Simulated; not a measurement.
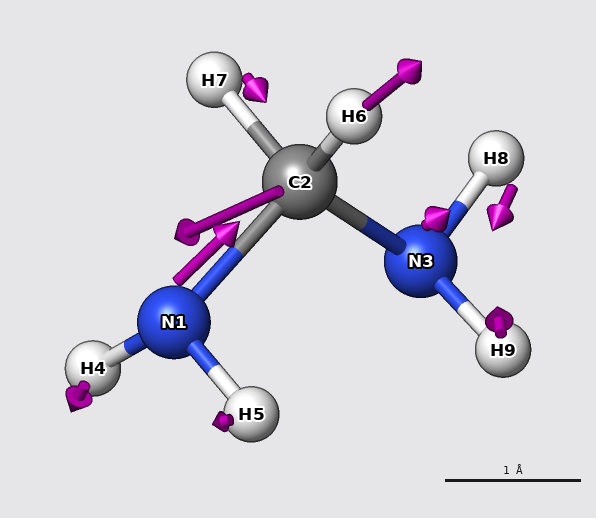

Arrows show the forces on the atoms, 0.2 Å of arrow for 1 eV/Å; forces under a tenth of the largest aren't drawn. Level of theory: r2SCAN-D4/def2-TZVPP.

Q: On which atom is the force largest, and how large is it?

A: On C2: 6.62 eV/Å.

Q: Which bond do the forces act along most?

A: C2–H6, now 1.001 Å: the forces push its atoms apart, so a first step downhill lengthens it.

List the force components in the frame of the picture (x right, y up, z towards the viewer), in eV/Å.

```csv
atom,Fx,Fy,Fz
N1,2.34,2.26,1.35
C2,−3.92,−1.78,−5.03
N3,0.92,0.60,1.08
H4,−0.51,−1.02,−1.08
H5,−0.70,−0.18,−0.47
H6,2.03,1.65,2.94
H7,0.73,−0.94,1.15
H8,−0.74,−1.62,1.37
H9,−0.14,1.03,−1.31
```

Timing: the r2SCAN-D4/def2-TZVPP run behind this (9 atoms in its input) took 2 s (wall time) on 4 threads (processor not recorded). The program was a development build.
